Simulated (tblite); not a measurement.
**GFN1-xTB run of CH5BSe (SMILES B[Se]C)**

Aim: the energy difference between two shapes of CH5BSe at GFN1-xTB, from 2 runs. 

The calculation is run with tblite 0.8.0.

17 further runs of the same task are left out: 17 set aside as unsound or not needed.

### 1 The molecule

CH5BSe has 8 atoms, charge 0, and is taken as a singlet. SMILES: `B[Se]C`. Geometry: optimised at GFN1-xTB.

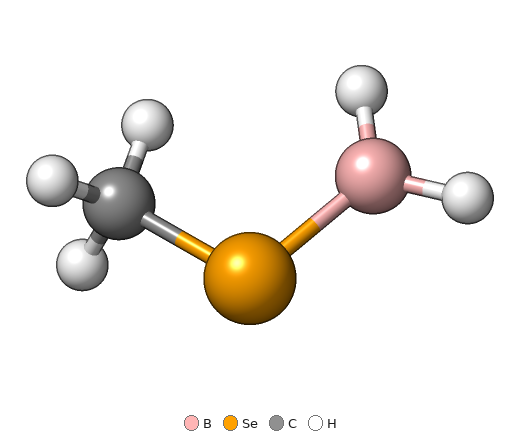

The structure, seen from a chosen angle (boron pink, selenium orange, carbon grey, hydrogen white).

### 2 Vibrational wavenumbers at GFN1-xTB

The input, start.xyz:

```xyz
8

B     -1.270368     0.406653    -0.964018
Se    -0.651076    -1.078150     0.011056
C      0.996154    -0.360503     0.772334
H     -0.703323     1.447141    -1.013679
H     -2.286393     0.288143    -1.561137
H      1.148317     0.669150     0.465541
H      1.832453    -0.964145     0.435404
H      0.934236    -0.408288     1.854509
```

The input, calc.py:

```python
import json
import numpy as np
from tblite.interface import Calculator
from tblite.interface import symbols_to_numbers
from ase.data import atomic_masses

symbols = list(map(str, np.loadtxt("start.xyz", skiprows=2, usecols=0, dtype=str, ndmin=1)))
numbers = np.array(symbols_to_numbers(symbols))
positions = np.loadtxt("start.xyz", skiprows=2, usecols=(1, 2, 3), ndmin=2) / 0.52917721

calculator = Calculator("GFN1-xTB", numbers, positions, charge=0, uhf=0)
calculator.set("verbosity", 0)
calculator.set("accuracy", 0.01)
result = calculator.singlepoint()
h = 0.005  # bohr
n = positions.size
H, D = np.zeros((n, n)), np.zeros((n, 3))
for a in range(n):
    g, d = [], []
    for sign in (1, -1):
        x = positions.ravel().copy()
        x[a] += sign * h
        calculator.update(x.reshape(-1, 3))
        y = calculator.singlepoint()
        g.append(y.get('gradient').ravel())
        d.append(y.get('dipole'))
    H[a], D[a] = (g[0] - g[1]) / (2 * h), (d[0] - d[1]) / (2 * h)
mass = np.repeat(atomic_masses[numbers], 3)
H = (H + H.T) / 2 / np.sqrt(np.outer(mass, mass))
# project out translations and rotations
com = positions - atomic_masses[numbers] @ positions / atomic_masses[numbers].sum()
T = [np.tile(v, len(numbers)) for v in np.eye(3)] + [np.cross(com, v).ravel() for v in np.eye(3)]
U, sv, _ = np.linalg.svd((np.array(T) * np.sqrt(mass)).T)
Q = U[:, (sv > 1e-3 * sv.max()).sum():]
w, V = np.linalg.eigh(Q.T @ H @ Q)
freq = np.sign(w) * np.sqrt(np.abs(w)) * 5140.487
inten = (((Q @ V).T / np.sqrt(mass)) @ D) ** 2
inten = inten.sum(axis=1) * 974.88
print(f"E = {result.get('energy'):.8f} Eh, max gradient {np.abs(result.get('gradient')).max():.2e} Eh/bohr")
print("mode   frequency/cm^-1   IR/(km/mol)")
for i, (v, s) in enumerate(zip(freq, inten), 1):
    print(f"{i:4d} {v:14.2f} {s:14.3f}")
zpe = freq[freq > 0].sum() / 2 / 219474.63
print(f"imaginary modes: {(freq < -10).sum()}, zero-point energy {zpe:.6f} Eh = {zpe * 2625.4996:.4f} kJ/mol")
out = {k: np.asarray(result.get(k)).tolist() for k in ("energy", "gradient", "charges", "dipole", "orbital-energies", "orbital-occupations")}
out.update(symbols=symbols, positions=(positions * 0.529177210903).tolist(), frequencies=freq.tolist(), intensities=inten.tolist(), zpe=zpe)
json.dump(out, open("results.json", "w"))
```

On the command line:

```sh
$ python calc.py
```

Standard output:

```text
E = -9.54089669 Eh, max gradient 2.12e-05 Eh/bohr
mode   frequency/cm^-1   IR/(km/mol)
   1          42.13          0.056
   2         220.74          1.092
   3         431.10          0.006
   4         636.29         21.738
   5         737.25          1.524
   6         782.64          5.756
   7         805.74         32.159
   8         904.53         29.811
   9         908.78         24.158
  10        1203.64         91.889
  11        1308.74          0.520
  12        1459.13          9.015
  13        1467.04          8.107
  14        2527.09        143.142
  15        2569.86        164.016
  16        3067.85         16.379
  17        3118.71          8.952
  18        3120.24         10.647
imaginary modes: 0, zero-point energy 0.057664 Eh = 151.3965 kJ/mol
```

It took 0.43 s on 1 thread of Intel Xeon at 2.70GHz, shared host.

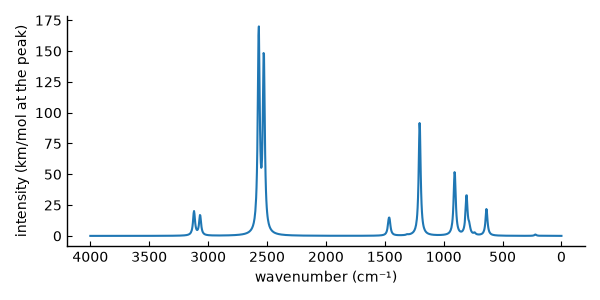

Harmonic infrared spectrum, unscaled, lines broadened by 10 cm⁻¹.

### 3 The distorted shape: energy and gradient at GFN1-xTB

The input, molecule.xyz:

```xyz
8

B     -1.194957     0.349349    -1.464367
Se    -0.434117    -1.165791    -0.696537
C      1.151263    -0.436051     0.220273
H     -0.688607     1.394819    -1.338887
H     -2.179407     0.215499    -2.077757
H      1.418513     0.510179    -0.238787
H      1.965693    -1.148371     0.122063
H      0.794360    -0.221120     1.796440
```

The input, xtb_job.py:

```python
import json
import numpy as np
from ase.io import read
from tblite.ase import TBLite
from ase.units import Debye

system = read("molecule.xyz")
start = system.get_positions()

system.calc = TBLite(
    method="GFN1-xTB",
    charge=0,
    multiplicity=1,
    accuracy=0.1,
    spin_polarization=1.0,
)
print(f"E: {system.get_potential_energy():.6f} eV")
print(f"Dipole: {np.linalg.norm(system.get_dipole_moment()) / Debye:.4f} D")
for a, q in zip(system, system.get_charges()):
    print(f"{a.symbol}{a.index + 1} {q:+.4f}")
print("Forces (eV/angstrom):")
for a, F in zip(system, system.get_forces()):
    print(f"{a.symbol:<2} {F[0]:11.6f} {F[1]:11.6f} {F[2]:11.6f}")
json.dump(dict(energy=system.get_potential_energy(), forces=system.get_forces().tolist(), dipole=system.get_dipole_moment().tolist(), charges=system.get_charges().tolist(),
               symbols=system.get_chemical_symbols(), start=start.tolist(), final=system.positions.tolist()), open("results.json", "w"))
```

On the command line:

```sh
$ python xtb_job.py
```

Standard output:

```text
------------------------------------------------------------
  cycle        total energy    energy error   density error
------------------------------------------------------------
      1     -9.453827935023  -9.5345563E+00   3.2814358E-01
      2     -9.460967556184  -7.1396212E-03   1.8917333E-01
      3     -9.447924940130   1.3042616E-02   8.7716622E-02
      4     -9.464171862528  -1.6246922E-02   5.6213274E-03
      5     -9.464199048974  -2.7186447E-05   1.7802381E-03
      6     -9.464202359671  -3.3106969E-06   2.1867703E-04
      7     -9.464202404429  -4.4757961E-08   7.4994534E-05
      8     -9.464202409991  -5.5620806E-09   1.4934900E-05
      9     -9.464202410156  -1.6496138E-10   3.2371320E-06
     10     -9.464202410164  -7.7662321E-12   4.2704206E-07
------------------------------------------------------------

 total:                                   0.009 sec
E: -257.534065 eV
Dipole: 0.8446 D
B1 +0.1346
Se2 +0.0478
C3 -0.0581
H4 -0.0865
H5 -0.0807
H6 +0.0310
H7 +0.0269
H8 -0.0150
Forces (eV/angstrom):
B     0.175752    0.146789    0.083018
Se    0.634264   -0.589806    0.635241
C    -1.544108    0.276869    3.136210
H    -0.017287    0.507809   -0.073671
H    -0.267302    0.028168   -0.205941
H    -0.009106    0.055866    0.517471
H    -0.202071    0.119203    0.433424
H     1.229858   -0.544897   -4.525752
```

Run time: 1.4 s. Hardware: 1 thread of Intel Xeon at 2.70GHz, shared host.

### 4 What came out

At GFN1-xTB:

| quantity | value |
| --- | --- |
| first shape: total energy | -9.54090 Eh |
| first shape: dipole moment | 1.18 D |
| first shape: HOMO energy | -11.18 eV |
| first shape: LUMO energy | -6.81 eV |
| first shape: HOMO–LUMO gap | 4.37 eV |
| first shape: largest force on an atom | 0.001 eV/Å |
| first shape: lowest harmonic wavenumber | 42 cm⁻¹ |
| first shape: highest harmonic wavenumber | 3120 cm⁻¹ |
| first shape: zero-point energy | 151.4 kJ/mol |
| distorted shape: total energy | -9.46420 Eh |
| distorted shape: dipole moment | 0.84 D |
| distorted shape: largest force on an atom | 4.721 eV/Å |
| energy change with the atoms displaced | 2.087 eV |

In words: With the atoms displaced the energy rises by 2.09 eV (201 kJ/mol). All 18 modes (first shape) are real, so the shape is a minimum at this level. Mulliken charges (first shape) run from -0.09 on C3 to +0.13 on B1.
